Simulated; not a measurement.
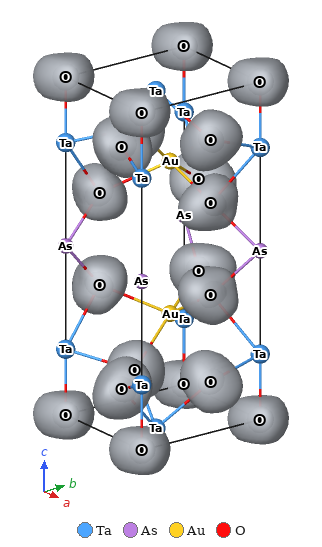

*Ta$_{3}$AsAu$_{2}$O$_{13}$. Isosurface of the ELF at 0.7 (grey), seen slightly off an axis. Core shells and regions of very low density are left out. Sticks mark near contacts.*

Space group P-6; a generated structure, not necessarily the stable one; PAW files of the earlier set (soft_1).

These are results of Kohn-Sham DFT of a periodic cell, PBE, built-in PAW, not measurements.

Question: Where are the electrons localised?

Answer: The surface consists of 13 regions wrapped around O (the valence shell of each), counted in one cell of 19 atoms. Any copies at cell faces, edges or corners count once.

Values along the shortest contacts:
Ta–O (1.86 Å): the ELF peaks at about 0.80 in the valence shell of O, 0.6 Å from its nucleus, and drops to about 0.30 between the two atoms. As–O (1.91 Å): the ELF peaks at about 0.75 in the valence shell of O, 0.6 Å from its nucleus, and is about 0.55 at the midpoint.

Question: Does the calculation make it a metal, or give it a gap?

Answer: It is metallic or semimetallic at this level of theory: no gap opens; semilocal functionals without U, or without the true magnetic order, often close the gap of such compounds.

The run behind this (19 atoms in its input) took 12 s of wall time on 8 threads of Intel Xeon Platinum 8488C (Sapphire Rapids), with a peak memory of 1.4 GiB. Command: `dft run input.yaml --threads 8 --pin off --max-ram 20480MiB --backend cpu --events-out ev --progress --plain --runs-dir out`. The host was shared, and the program was a development build.
